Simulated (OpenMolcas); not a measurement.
**A workflow on SiS (SMILES [Si-]#[S+])**

We compute the energy (UHF/STO-3G), then a single-point energy (CASSCF(4,4)/STO-3G), then a single-point energy (CASPT2(4,4)/STO-3G), then a single-point energy (SC-NEVPT2(4,4)/STO-3G), then the energy (MRCI(4,4)/STO-3G) of SiS. 

The results are computed with OpenMolcas 26.06.

3 further runs of the same task are left out: 1 for a known fault of the program, 2 that didn't finish.

### Step 1. Starting point

The species is SiS (2 atoms), meant as a singlet with charge 0. As SMILES, `[Si-]#[S+]`. The Si1–S2 distance was set to 3.859 Å, away from the relaxed value.

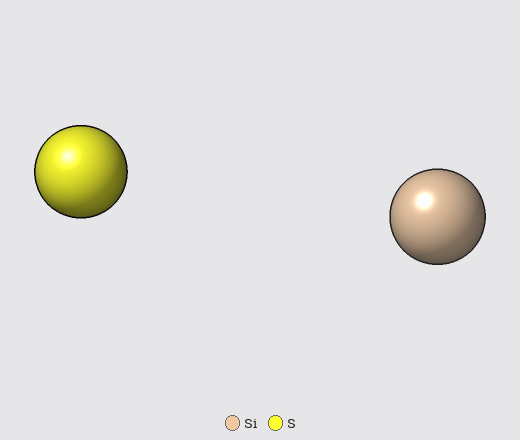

The structure, seen from a chosen angle (silicon light orange, sulfur yellow).

### Step 2. The energy at UHF/STO-3G (run 1)

The input, step1.inp:

```
&GATEWAY
 BASLIB=$CurrDir
 COORD
 2
 angstrom
 Si       0.000000       0.000000      -1.929279
 S        0.000000       0.000000       1.929321
 BASIS=STO-3G
 GROUP=NoSym

&SEWARD

&SCF
 UHF
 SCRAMBLE=0.25
 PRORBITALS=1 1
```

The basis set STO-3G is read from a file made from the Basis Set Exchange's data (not shown).

Started as:

```console
export MOLCAS_MEM=1860
pymolcas step1.inp > step1.log
```

What it wrote, cut to the lines that bear on the results:

```text
--- Start Module: gateway ---
[...]
--- Stop Module: gateway /rc=_RC_ALL_IS_WELL_ ---
--- Start Module: seward ---
[...]
      Basis functions           18
--- Stop Module: seward /rc=_RC_ALL_IS_WELL_ ---
--- Start Module: scf ---
[...]
       Convergence after  37 Iterations
[...]
::    Total SCF energy                               -678.5978581969
[...]
      Total spin, S                                     0.9999930444
[...]
      Total electronic charge=   30.000000
      Total            charge=   -0.000000
[...]
      Dipole Moment (debye):
      Origin of the operator (angstrom)=    0.0000    0.0000    0.1286
                   X= -2.2425E-05               Y=  1.2682E-05               Z=  1.0982E-01           Total=  1.0982E-01
      Quadrupole Moment (debye*angstrom):
[...]
--- Stop Module: scf /rc=_RC_ALL_IS_WELL_ ---
[...]
```

It took 2.2 s on 1 thread of Arm Neoverse V1, shared host; peak memory 0.37 GiB.

### Step 3. The energy at CASSCF(4,4)/STO-3G (run 2)

The input, step2.input:

```
&GATEWAY
 BasLib = $CurrDir
 Coord
 2
 angstrom
 Si       0.000000       0.000000      -1.929279
 S        0.000000       0.000000       1.929321
 Basis = STO-3G
 Group = NoSym

&SEWARD

&RASSCF
 FileOrb = $CurrDir/step1.UnaOrb
 Spin = 1
 Nactel = 4 0 0
 Inactive = 13
 Ras2 = 4
 OrbListing = Nothing
 OrbAppear = Compact
```

The basis set STO-3G is read from a file made from the Basis Set Exchange's data (not shown).

Started as:

```console
export MOLCAS_MEM=1860
pymolcas step2.input > step2.log
```

What it wrote, cut to the lines that bear on the results:

```text
--- Start Module: gateway ---
[...]
--- Stop Module: gateway /rc=_RC_ALL_IS_WELL_ ---
--- Start Module: seward ---
[...]
      Basis functions           18
--- Stop Module: seward /rc=_RC_ALL_IS_WELL_ ---
--- Start Module: rasscf ---
[...]
      Number of active orbitals                  4
[...]
      Spin quantum number                      0.0
[...]
      Active orbitals                            4
[...]
      Number of CSFs                            20
[...]
      Number of root(s) required                 1
[...]
      Convergence after  6 iterations
[...]
      printout of CI-coefficients larger than  0.05 for root  1
      energy=    -678.597830
      conf/sym  1111     Coeff  Weight
             1  2200   0.44235 0.19567
             6  2020  -0.43293 0.18743
            10  udud   0.43286 0.18737
            14  0202  -0.43293 0.18743
            15  uudd  -0.24969 0.06234
            20  0022   0.42398 0.17976
      Natural orbitals and occupation numbers for root  1
      sym 1:   1.015916   1.015916   0.984084   0.984084
      ************************************************************************************************************************
      *                                                    Final results                                                     *
[...]
::    RASSCF root number  1 Total energy:   -678.59782973
[...]
      Total electronic charge=   30.000000
      Total            charge=   -0.000000
[...]
      Dipole Moment (debye):
      Origin of the operator (angstrom)=    0.0000    0.0000    0.1286
                   X= -2.0439E-05               Y=  1.0023E-05               Z=  1.0162E-01           Total=  1.0162E-01
      Quadrupole Moment (debye*angstrom):
[...]
--- Stop Module: rasscf /rc=_RC_ALL_IS_WELL_ ---
[...]
```

Run time: 1.6 s. Hardware: 1 thread of Arm Neoverse V1, shared host; peak memory 0.37 GiB.

### Step 4. The energy at CASPT2(4,4)/STO-3G (run 3)

The input, step3.inp:

```
* SSi CASPT2

&GATEWAY
 BasLib
 $CurrDir
 Coord
 2
 angstrom
 Si       0.000000       0.000000      -1.929279
 S        0.000000       0.000000       1.929321
 Basis
 STO-3G
 Group
 NoSym

&SEWARD

&RASSCF
 FileOrb
 $CurrDir/step2.RasOrb
 Spin
 1
 Nactel
 4 0 0
 Inactive
 13
 Ras2
 4
 OrbListing
 Nothing
 OrbAppear
 Compact

&CASPT2
 Imaginary
 0.1
 Frozen
 10
```

The basis set STO-3G is read from a file made from the Basis Set Exchange's data (not shown).

Started as:

```console
export MOLCAS_MEM=1860
pymolcas step3.inp > step3.log
```

What it wrote:

```text
--- Start Module: gateway ---

                                              &GATEWAY

                       available to each process: 1.9 GB of memory, 1 thread

 Basis Set     1 Label: SI.STO-3G
 Basis set is read from library:.
 basistype.tbl is not found

 Basis Set     2 Label: S.STO-3G
 Basis set is read from library:.
 basistype.tbl is not found

++    Symmetry information:
      ---------------------

                    Character Table for C1

                             E
                    a        1  x, y, xy, Rz, z, xz, Ry, yz, Rx, I
--

++    Basis set information:
      ----------------------

      Basis set label: SI.STO-3G.........

      Electronic valence basis set:
      ------------------
      Associated Effective Charge  14.000000 au
      Associated Actual Charge     14.000000 au
      Nuclear Model: Point charge

      Shell  nPrim  nBasis  Cartesian Spherical Contaminant
         s       9       3        X
         p       6       2        X

      Basis set label: S.STO-3G.........

      Electronic valence basis set:
      ------------------
      Associated Effective Charge  16.000000 au
      Associated Actual Charge     16.000000 au
      Nuclear Model: Point charge

      Shell  nPrim  nBasis  Cartesian Spherical Contaminant
         s       9       3        X
         p       6       2        X
--

++    Molecular structure info:
      -------------------------

                    ************************************************
                    **** Cartesian Coordinates / bohr, angstrom ****
                    ************************************************

     Center  Label                x              y              z                     x              y              z
        1      SI1              0.000000       0.000000      -3.645809              0.000000       0.000000      -1.929279
        2      S2               0.000000       0.000000       3.645888              0.000000       0.000000       1.929321
--

            Nuclear Potential Energy             30.71987124 au

--- Stop Module: gateway /rc=_RC_ALL_IS_WELL_ ---

--- Start Module: seward ---

                                              &SEWARD

                       available to each process: 1.9 GB of memory, 1 thread

               SEWARD will generate:
                  Multipole Moment integrals up to order  2
                  Kinetic Energy integrals
                  Nuclear Attraction integrals (point charge)
                  One-Electron Hamiltonian integrals
                  Velocity integrals
                  Orbital angular momentum around (  0.0000   0.0000   0.2430 )
                  Velocity quadrupole around (  0.0000   0.0000   0.2430 )
                  Two-Electron Repulsion integrals

                   Integrals are discarded if absolute value <: 1.00E-14
                   Integral cutoff threshold is set to       <: 1.00E-16

            Nuclear Potential Energy             30.71987124 au

      Basis set specifications :
      Symmetry species         a
      Basis functions           18

--- Stop Module: seward /rc=_RC_ALL_IS_WELL_ ---

--- Start Module: rasscf ---

                                              &RASSCF

                       available to each process: 1.9 GB of memory, 1 thread

      Header of the ONEINT file:
      --------------------------

      OrdInt status: non-squared

      Cartesian coordinates in angstrom:
      -----------------------------------------------------
      No.  Label        X            Y            Z
      -----------------------------------------------------
       1   SI1        0.00000000   0.00000000  -1.92927900
       2   S2         0.00000000   0.00000000   1.92932100
      -----------------------------------------------------
      Nuclear repulsion energy =   30.71987124

++    Wave function specifications:
      -----------------------------

      Number of closed shell electrons          26
      Number of electrons in active shells       4
      Max number of holes in RAS1 space          0
      Max nr of electrons in RAS3 space          0
      Number of inactive orbitals               13
      Number of active orbitals                  4
      Number of secondary orbitals               1
      Spin quantum number                      0.0
      State symmetry                             1
--

++    Orbital specifications:
      -----------------------

      Symmetry species                           1
                                                 a
      Frozen orbitals                            0
      Inactive orbitals                         13
      Active orbitals                            4
      RAS1 orbitals                              0
      RAS2 orbitals                              4
      RAS3 orbitals                              0
      Secondary orbitals                         1
      Deleted orbitals                           0
      Number of basis functions                 18
--

++    CI expansion specifications:
      ----------------------------

      Number of CSFs                            20
      Number of spin combinations               21
      Number of determinants                    36
      Number of root(s) required                 1
      Root chosen for geometry opt.              1
      CI root used                               1

      highest root included in the CI            1
      max. size of the explicit Hamiltonian     20
--

++    Optimization specifications:
      ----------------------------

      RASSCF algorithm: Conventional
      Maximum number of macro iterations       200
      Maximum number of SX iterations          100
      Threshold for RASSCF energy            1.000E-08
      Threshold for max MO rotation          1.000E-01
      Threshold for max BLB element          1.000E-04
      Level shift parameter                  5.000E-01
      Make Quasi-Newton update
--

      The MO-coefficients are taken from the file:
      step2.RasOrb
      Title: RASSCF average (pseudo-natural) orbitals

      Total molecular charge    0.00

      ************************************************************************************************************************
      *                                            Wave function control section                                             *
      ************************************************************************************************************************

                                         RASSCF iterations: Energy and convergence statistics
                                         ----------------------------------------------------

          iter iter root      energy       change     param      element    value   shift minimum  type update hh:mm:ss
 Nr of preliminary CI iterations:   1
        1   1    2    1  -678.59782973    0.00E+00   6.78E-07   11  18 1  5.57E-07   0.25   0.00    SX    NO    0:00:00
        2   1    2    1  -678.59782973   -5.57E-12   6.97E-07   17  18 1 -2.90E-07   0.25   0.00    SX    NO    0:00:00
        3   1    2    1  -678.59782973   -1.48E-12   6.97E-07   17  18 1 -2.90E-07   0.25   0.00    SX    NO    0:00:00
        4   1    2    1  -678.59782973   -1.25E-12   6.95E-07   17  18 1 -2.89E-07   0.25   0.00    SX    NO    0:00:00
      Convergence after  4 iterations
        5   1    2    1  -678.59782973   -2.16E-12   6.95E-07   17  18 1 -2.88E-07   0.25   0.00    SX    NO    0:00:00

      ************************************************************************************************************************
                                                      Wave function printout:
                       occupation of active orbitals, and spin coupling of open shells (u,d: Spin up or down)
      ************************************************************************************************************************

      Note: transformation to natural orbitals
      has been made, which may change the order of the CSFs.

      printout of CI-coefficients larger than  0.05 for root  1
      energy=    -678.597830
      conf/sym  1111     Coeff  Weight
             1  2200   0.44235 0.19567
             6  2020  -0.43293 0.18743
            10  udud   0.43286 0.18737
            14  0202  -0.43293 0.18743
            15  uudd  -0.24969 0.06234
            20  0022   0.42398 0.17976

      Natural orbitals and occupation numbers for root  1
      sym 1:   1.015916   1.015916   0.984084   0.984084

      ************************************************************************************************************************
      *                                                    Final results                                                     *
      ************************************************************************************************************************

++    Final optimization conditions:
      ------------------------------

      Average CI energy                            -678.59782973
      RASSCF energy for state  1                   -678.59782973
      Super-CI energy                                -0.00000000
      RASSCF energy change                           -0.00000000
      Max change in MO coefficients               1.082E-06
      Max non-diagonal density matrix element     6.951E-07
      Maximum BLB matrix element                 -2.879E-07
      (orbital pair  17,  18 in symmetry   1)
      Norm of electronic gradient            6.877E-07
--

      Final state energy(ies):
      ------------------------

::    RASSCF root number  1 Total energy:   -678.59782973
      Von Neumann Entropy (Root   1) =  1.99963

      Mulliken population analysis for root number:  1
      -----------------------------------------------

++    Molecular charges:
      ------------------

      Mulliken charges per centre
      ---------------------------

                SI1     S2
      Total   14.0033 15.9967

      N-E     -0.0033  0.0033

      Total electronic charge=   30.000000

      Total            charge=   -0.000000
--

      Expectation values of various properties for root number:  1
      -----------------------------------------------------------

++    Molecular properties:
      ---------------------

      Charge (e):
                      =   -0.0000
      Dipole Moment (debye):
      Origin of the operator (angstrom)=    0.0000    0.0000    0.1286
                   X= -2.0700E-05               Y=  9.8366E-06               Z=  1.0163E-01           Total=  1.0163E-01
      Quadrupole Moment (debye*angstrom):
      Origin of the operator (angstrom)=    0.0000    0.0000    0.1286
                  XX= -2.0377E+01              XY=  2.1005E-08              XZ= -1.3852E-03              YY= -2.0377E+01
                  YZ=  1.2753E-03              ZZ= -1.9886E+01
      In traceless form (debye*angstrom)
                  XX= -2.4544E-01              XY=  3.1508E-08              XZ= -2.0779E-03              YY= -2.4544E-01
                  YZ=  1.9129E-03              ZZ=  4.9087E-01
--

      Average orbitals are written to the RASORB file
      Natural orbitals for root   1 are written to the RASORB.1 file
      Spin density orbitals for root   1 are written to the SPDORB.1 file

--- Stop Module: rasscf /rc=_RC_ALL_IS_WELL_ ---

--- Start Module: caspt2 ---

                                              &CASPT2

                       available to each process: 1.9 GB of memory, 1 thread

 ###############################################################################
 ###    WARNING: User changed nr of frozen orbitals.                         ###
 ###############################################################################

++    Wave function specifications:
      -----------------------------

      Number of closed shell electrons           6
      Number of electrons in active shells       4
      Max number of holes in RAS1 space          0
      Max number of electrons in RAS3 space      0
      Number of inactive orbitals                3
      Number of active orbitals                  4
      Number of secondary orbitals               1
      Spin quantum number                      0.0
      State symmetry                             1
      Number of CSFs                            20
      Number of CASSCF root(s) available         1
      CASPT2 state passed to geometry opt.       1
      A file JOBMIX will be created
      This is a CASSCF or RASSCF reference function
--

++    Orbital specifications:
      -----------------------

      Symmetry species                           1
                                                 a
      Frozen orbitals                           10
      Inactive orbitals                          3
      Active orbitals                            4
      Secondary orbitals                         1
      Deleted orbitals                           0
      Number of basis functions                 18
--

++    CASPT2 specifications:
      ----------------------

      Type of calculation                        SS-CASPT2
      Fock operator                              state-specific
      IPEA shift                                 0.25
      Real shift                                 0.00
      Imaginary shift                            0.10
      The input orbitals will be transformed to quasi-canonical
--

--------------------------------------------------------------------------------
 Estimated memory requirements:
  POLY3 :                   250840
  RHS:                      252592
  SIGMA :                   250768
  PRPCTL:                        0
 Available workspace:    232490338

++ CASPT2 computation for group   1

********************************************************************************
 Multi-State initialization phase begins for group   1
--------------------------------------------------------------------------------
********************************************************************************
 Compute H0 matrices for state    1
--------------------------------------------------------------------------------
--------------------------------------------------------------------------------
 H0 matrices have been computed.

********************************************************************************
  CASPT2 EQUATION SOLUTION
--------------------------------------------------------------------------------
 Invalid disk address                    -8
 I/O error in DaFile_checkarg
 Unit =                    45

--- Stop Module: caspt2 /rc=-6 ---

.########################.
.# Non-zero return code #.
.########################.

    Timing: Wall=1.39 User=1.06 System=0.32
```

Wall time 1.6 s (1 thread of Arm Neoverse V1, shared host); peak memory 0.37 GiB.

The run ended with an error.

(Continued in part 2 of 2.)
